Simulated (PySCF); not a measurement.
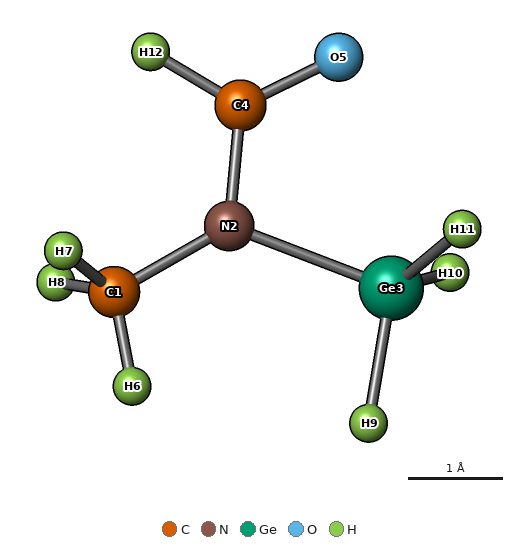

**Figure 1.** The starting structure (ball-and-stick view, seen at a tilt; atoms are numbered from 1 in the order of the input). Sticks mark near contacts. Bond lengths as drawn: C–H 1.05 to 1.13 Å, C–N 1.33 to 1.44 Å, C–O 1.19 Å, Ge–H 1.48 to 1.51 Å and Ge–N 1.87 Å.

**Geometry relaxation, with input and output: C₂H₇GeNO**

- system: C₂H₇GeNO
- method: PBE0-D3(BJ)/def2-SVP geometry optimisation, gas phase (PySCF 2.14.0)

It belongs to a series of runs on one base structure; here: constitutional isomer.

What the program printed:
```
step   0  E = -2286.49056721  max force = 0.061075
step   1  E = -2286.49848735  max force = 0.015523
step   2  E = -2286.49790818  max force = 0.017366
step   3  E = -2286.49908030  max force = 0.003930
step   4  E = -2286.49920565  max force = 0.002775
step   5  E = -2286.49923781  max force = 0.001462
step   6  E = -2286.49925021  max force = 0.000602
step   7  E = -2286.49925244  max force = 0.000192
optimisation converged
```

Trajectory as extended XYZ (Å, eV, eV/Å), 8 frames, from step=0 to step=7:
```
12
Properties=species:S:1:pos:R:3:forces:R:3 step=0 energy=-62218.57745
C    -1.2154   -0.9984    0.0968   -1.0908   2.1665  -0.4604
N    -0.2469    0.0610   -0.0289    0.6401  -0.8870   0.1834
Ge    1.6126   -0.0416    0.0870   -0.0690  -0.2935   0.5806
C    -0.5173    1.3377   -0.2619   -3.1406  -0.7832   0.0158
O     0.3352    2.1592   -0.3598    2.0269   2.1987  -0.2724
H    -0.7298   -1.9097    0.2873    0.7959  -1.6051   0.3165
H    -1.9134   -0.7674    0.9168   -0.0703  -0.2325   0.0714
H    -1.7979   -1.0654   -0.8348   -0.1032  -0.3055   0.0041
H     1.8105   -1.5079    0.3748    0.1571  -0.7279   0.0835
H     2.2284    0.3477   -1.1996    0.4849   0.2338  -0.8947
H     2.0841    0.7649    1.2668    0.2278   0.2808   0.3773
H    -1.6104    1.5915   -0.3533    0.1412  -0.0451  -0.0051
12
Properties=species:S:1:pos:R:3:forces:R:3 step=1 energy=-62218.79297
C    -1.1068   -0.9026    0.2239    0.2929  -0.5960   0.1318
N    -0.1088    0.1316    0.1099    0.1970   0.1110   0.0052
Ge    1.7704   -0.0728    0.2532    0.0162  -0.0002  -0.1179
C    -0.4345    1.4225   -0.1195    0.7982   0.3938  -0.0593
O     0.4272    2.2897   -0.2211   -0.6196  -0.3728   0.0666
H    -0.6027   -1.8744    0.4268   -0.2429   0.4108  -0.0837
H    -1.8044   -0.7198    1.0548   -0.0609   0.0333   0.0575
H    -1.6877   -1.0281   -0.7018   -0.0584   0.0152  -0.0876
H     1.9398   -1.5938    0.5269   -0.0655   0.1921  -0.0417
H     2.4485    0.3183   -1.0826   -0.1252  -0.0899   0.2306
H     2.2976    0.7551    1.4400   -0.0510  -0.0938  -0.1005
H    -1.5215    1.6412   -0.2113   -0.0808  -0.0035  -0.0012
12
Properties=species:S:1:pos:R:3:forces:R:3 step=2 energy=-62218.77721
C    -1.0877   -0.8976    0.2220   -0.0279  -0.0774   0.0038
N    -0.0902    0.1423    0.1083    0.7926   0.3192  -0.0215
Ge    1.7750   -0.0883    0.2530   -0.0140  -0.1805   0.0239
C    -0.4181    1.4329   -0.1192   -0.7727   0.6325  -0.0595
O     0.3426    2.3818   -0.2181    0.1875  -0.8930   0.1043
H    -0.5944   -1.8610    0.4232   -0.0152   0.1016  -0.0174
H    -1.7883   -0.7109    1.0533    0.0011   0.0274  -0.0186
H    -1.6704   -1.0185   -0.7069   -0.0020   0.0308   0.0081
H     1.8969   -1.6017    0.5226    0.0259   0.0133  -0.0020
H     2.4560    0.2789   -1.0697   -0.0128   0.0275   0.0026
H     2.3142    0.7181    1.4375   -0.0011   0.0240   0.0014
H    -1.5186    1.5908   -0.2069   -0.1616  -0.0255  -0.0251
12
Properties=species:S:1:pos:R:3:forces:R:3 step=3 energy=-62218.80911
C    -1.0783   -0.9004    0.2222   -0.1954   0.2021  -0.0641
N    -0.0894    0.1505    0.1076   -0.0461  -0.1942   0.0065
Ge    1.7694   -0.0824    0.2502   -0.0912  -0.0043   0.0604
C    -0.4382    1.4350   -0.1186   -0.0799   0.0085   0.0849
O     0.3826    2.3261   -0.1995    0.0571   0.1736  -0.0645
H    -0.5831   -1.8534    0.4217    0.1066  -0.1538   0.0314
H    -1.7810   -0.7152    1.0540    0.0211  -0.0050  -0.0513
H    -1.6623   -1.0214   -0.7079    0.0174   0.0088   0.0564
H     1.8816   -1.5893    0.5154    0.0349  -0.1304   0.0231
H     2.4442    0.2818   -1.0653    0.0805   0.0624  -0.1469
H     2.3093    0.7173    1.4325    0.0470   0.0602   0.0753
H    -1.5378    1.6181   -0.2133    0.0481  -0.0278  -0.0112
12
Properties=species:S:1:pos:R:3:forces:R:3 step=4 energy=-62218.81252
C    -1.0926   -0.8968    0.2211    0.0398  -0.0756   0.0245
N    -0.0897    0.1401    0.1129    0.0315   0.0253   0.0381
Ge    1.7756   -0.0836    0.2534   -0.0162  -0.0366  -0.0234
C    -0.4350    1.4283   -0.1099    0.0914   0.0645  -0.1427
O     0.3861    2.3200   -0.2161   -0.0723  -0.0296   0.0673
H    -0.6027   -1.8605    0.4197   -0.0247   0.0292  -0.0066
H    -1.7943   -0.7069    1.0500   -0.0056   0.0019   0.0071
H    -1.6754   -1.0089   -0.7082   -0.0008   0.0038  -0.0137
H     1.9148   -1.5992    0.5129   -0.0076   0.0360  -0.0074
H     2.4497    0.3029   -1.0702   -0.0177  -0.0091   0.0372
H     2.3134    0.7227    1.4418   -0.0114  -0.0134  -0.0215
H    -1.5329    1.6088   -0.2082   -0.0063   0.0036   0.0410
12
Properties=species:S:1:pos:R:3:forces:R:3 step=5 energy=-62218.81339
C    -1.0887   -0.8960    0.2193    0.0099  -0.0262  -0.0024
N    -0.0888    0.1442    0.1095    0.0560   0.0084  -0.0165
Ge    1.7738   -0.0886    0.2514   -0.0080  -0.0174  -0.0021
C    -0.4349    1.4325   -0.1147    0.0096   0.0675   0.0752
O     0.3797    2.3313   -0.2011   -0.0253  -0.0598  -0.0241
H    -0.5971   -1.8578    0.4199   -0.0131   0.0185  -0.0047
H    -1.7916   -0.7062    1.0474   -0.0036   0.0032   0.0042
H    -1.6706   -1.0107   -0.7104   -0.0035  -0.0013  -0.0081
H     1.9057   -1.6032    0.5135   -0.0041   0.0219  -0.0075
H     2.4502    0.2932   -1.0711   -0.0094  -0.0004   0.0195
H     2.3136    0.7175    1.4382   -0.0026  -0.0085  -0.0120
H    -1.5342    1.6104   -0.2028   -0.0060  -0.0059  -0.0214
12
Properties=species:S:1:pos:R:3:forces:R:3 step=6 energy=-62218.81373
C    -1.0869   -0.8952    0.2186   -0.0261   0.0310  -0.0089
N    -0.0875    0.1465    0.1111    0.0158  -0.0174   0.0091
Ge    1.7728   -0.0909    0.2514   -0.0091  -0.0059   0.0013
C    -0.4346    1.4353   -0.1097   -0.0287   0.0052  -0.0103
O     0.3795    2.3328   -0.2019    0.0127   0.0031   0.0073
H    -0.5961   -1.8563    0.4176    0.0109  -0.0158   0.0028
H    -1.7903   -0.7066    1.0470    0.0011  -0.0012  -0.0060
H    -1.6686   -1.0081   -0.7119    0.0023   0.0006   0.0034
H     1.8994   -1.6047    0.5078    0.0033  -0.0131   0.0000
H     2.4487    0.2933   -1.0681    0.0096   0.0089  -0.0136
H     2.3148    0.7091    1.4396    0.0068   0.0061   0.0079
H    -1.5342    1.6113   -0.2023    0.0013  -0.0016   0.0069
12
Properties=species:S:1:pos:R:3:forces:R:3 step=7 energy=-62218.81379
C    -1.0892   -0.8938    0.2171   -0.0041   0.0069  -0.0035
N    -0.0868    0.1452    0.1118   -0.0051  -0.0035   0.0044
Ge    1.7737   -0.0923    0.2508   -0.0031  -0.0047  -0.0012
C    -0.4334    1.4348   -0.1069   -0.0053  -0.0018  -0.0033
O     0.3819    2.3313   -0.1975    0.0048   0.0099   0.0043
H    -0.6007   -1.8566    0.4159    0.0027  -0.0062   0.0007
H    -1.7931   -0.7042    1.0447    0.0008  -0.0001  -0.0029
H    -1.6701   -1.0046   -0.7141    0.0021   0.0004  -0.0003
H     1.9020   -1.6069    0.5044    0.0004  -0.0058  -0.0016
H     2.4494    0.2958   -1.0686    0.0029   0.0035  -0.0041
H     2.3165    0.7064    1.4401    0.0022   0.0002   0.0025
H    -1.5330    1.6116   -0.1985    0.0018   0.0013   0.0050
```

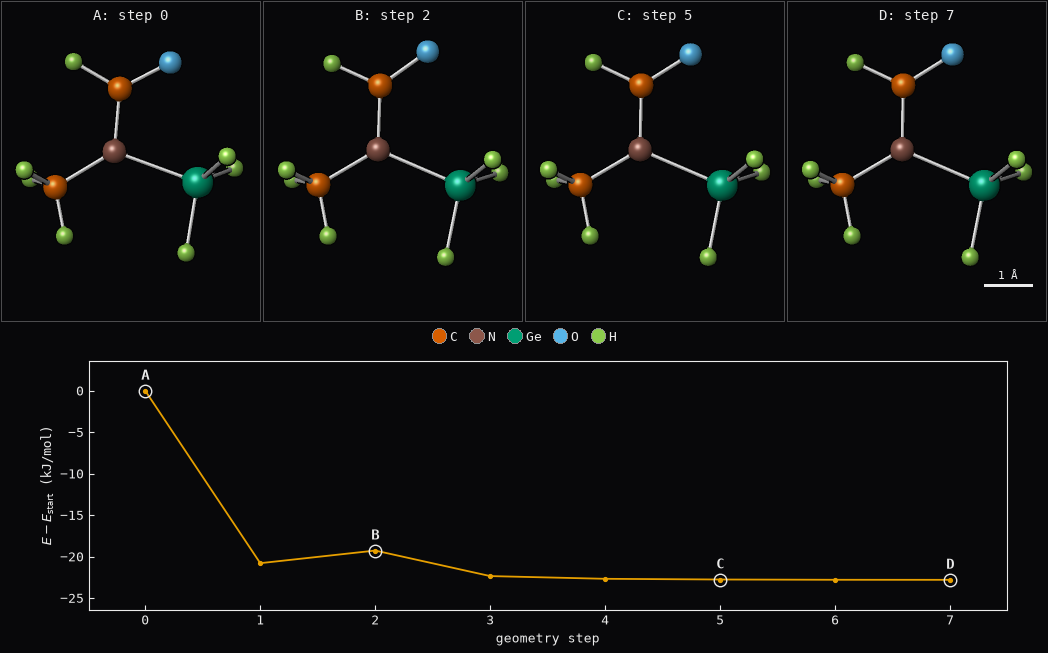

**Figure 2.** Frames of the relaxation (ball-and-stick view, seen on its broad side) above the curves, on which the letters mark them (steps are counted from 0).

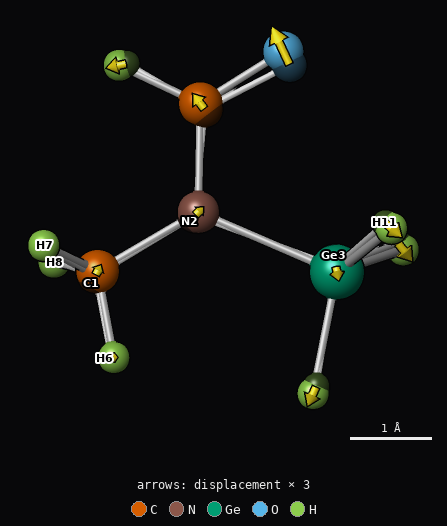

**Figure 3.** Start (faint) and end (solid) with the displacements as yellow arrows, magnified 3 times (ball-and-stick view, seen on its broad side). The two geometries are laid on each other by the best rigid fit. O5 moves most after the best rigid fit: 0.19 Å. By element the largest moves are O 0.19 Å, H 0.11 Å, C 0.09 Å, Ge 0.07 Å, N 0.05 Å. Among the contacts that change: Ge3–H10 1.479 → 1.532 Å, C1–H6 1.050 → 1.098 Å, Ge3–H9 1.507 → 1.541 Å, N2–C4 1.326 → 1.353 Å. Among the angles that change: Ge3–N2–C4 105.5° → 112.7°, C1–N2–C4 125.9° → 121.2°, N2–C1–H8 109.1° → 112.0°. The energy falls by 22.8 kJ/mol in 7 geometry steps. Largest force component: 3.1 eV/Å at the start, 0.0099 eV/Å at the end. (Atoms are counted from 1 in the order of the input.)

This output came from the following input.

Input file:
```
{"job": {"xc": "PBE0", "basis": "def2-SVP", "d3": "d3bj", "grid": 1, "shake": 0.01, "kind": "geom"}, "charge": 0, "multiplicity": 1}
C     -1.215360    -0.998400     0.096770
N     -0.246900     0.061030    -0.028930
Ge     1.612560    -0.041620     0.086990
C     -0.517340     1.337710    -0.261900
O      0.335170     2.159200    -0.359820
H     -0.729770    -1.909690     0.287260
H     -1.913350    -0.767430     0.916760
H     -1.797950    -1.065350    -0.834800
H      1.810490    -1.507870     0.374780
H      2.228410     0.347680    -1.199610
H      2.084140     0.764930     1.266780
H     -1.610420     1.591540    -0.353320
```

The first line tells a small driver script what to run in PySCF; the rest is the geometry in Å.

Command:
```bash
OMP_NUM_THREADS=1 python <driver script> task.json out
```

Key numbers:

```tsv
quantity	value
outcome	converged
total energy	−2286.499252 hartree
dipole moment	3.40 D
point group	Cs
hardware	1 CPU thread, shared host
wall time	56 s
peak memory	0.51 GiB
```

Hardware: one thread of Arm Neoverse V1. The machine was shared with other jobs.
